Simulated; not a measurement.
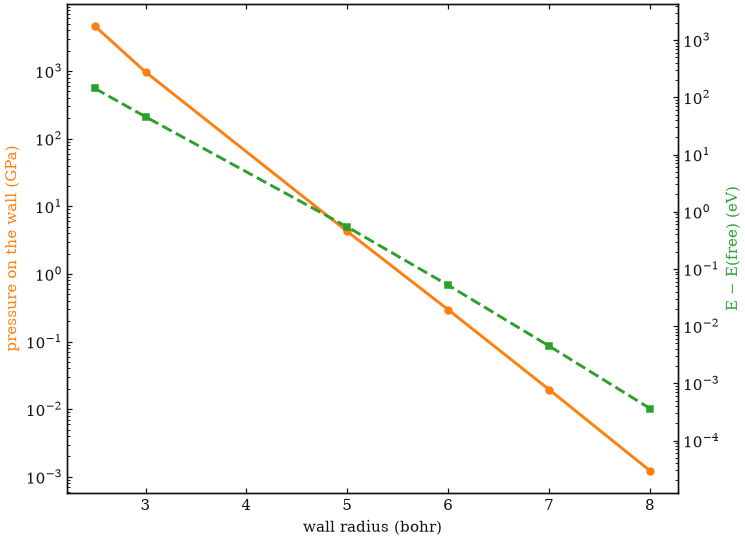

Ra²⁺ (Z = 88, 86 electrons); electrons: [Rn]. It is put inside a hard spherical wall of varying radius. Theory: scalar-relativistic Kohn-Sham, PBE, spin-polarised, spherical densities, finite nucleus (computed with the in-house radial solver). The plot shows the pressure on the wall (left axis) and the energy above the free species (right axis).

Read the pressure and the energy cost of confinement.

Answer. The pressure grows from 0.0012 GPa at 8 bohr through 0.30 GPa at 6 bohr to 4600 GPa at 2.5 bohr, and the energy above the free species from 0.000363 eV through 0.0518 eV to 142.6 eV. The pressure is −dE/dV with V = 4πR³/3.

Run times: 9 timed runs behind this needed 0.36 to 0.43 s of wall time each (median 0.39 s), on one thread (processor not recorded).
